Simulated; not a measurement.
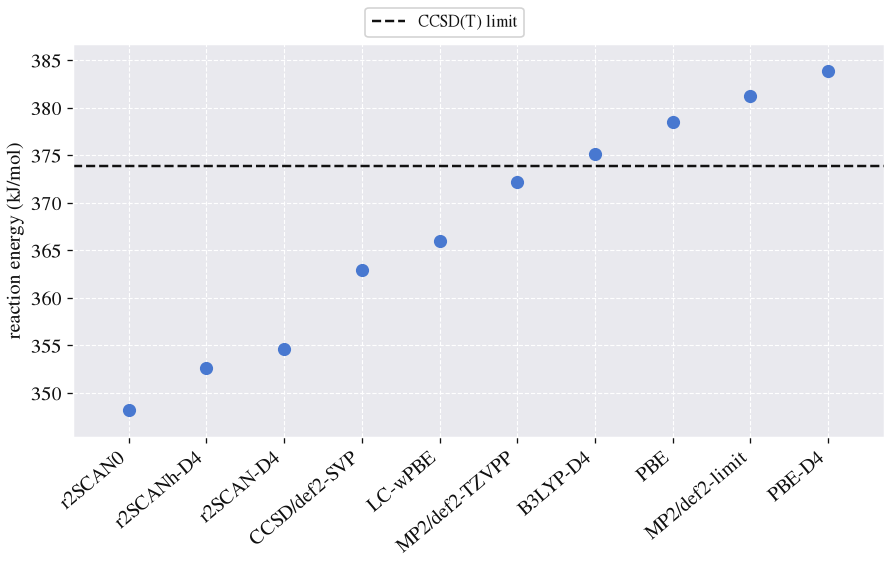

Electronic reaction energy of CH₄AlClO₂ (C[O][Al]([OH])[Cl]) → CH₂ ([CH2]) [triplet] + AlH₂O₂Cl ([OH][Al]([OH])[Cl]) (SMILES in brackets) at several levels (functionals in def2-TZVPP unless a basis is named), isolated molecules at PBE0-D4 triple-zeta geometries, minima by their frequencies, no zero-point or thermal terms. The line is frozen-core CCSD(T) at the basis limit (MP2 extrapolated from triple and quadruple zeta, plus CCSD(T) less MP2 in a smaller set). No dispersion term is added to r2SCAN0, LC-wPBE and PBE. The distance of CCSD/def2-SVP and MP2/def2-TZVPP to the limit includes basis error. The limit lies 9.0 kJ/mol from CCSD(T)/def2-TZVPP, so the line itself is uncertain by a part of that.

What range do the values span, the line included?

Answer. From 348.2 kJ/mol (r2SCAN0) to 383.8 kJ/mol (PBE-D4).

Which level comes closest to the line (CCSD(T) limit), and which misses most?

Answer. Closest B3LYP-D4 (375.1 kJ/mol), against 373.9 kJ/mol; farthest r2SCAN0 (348.2 kJ/mol).

Note: one conformer of each flexible molecule; other spin states of the triplet species weren't compared here.
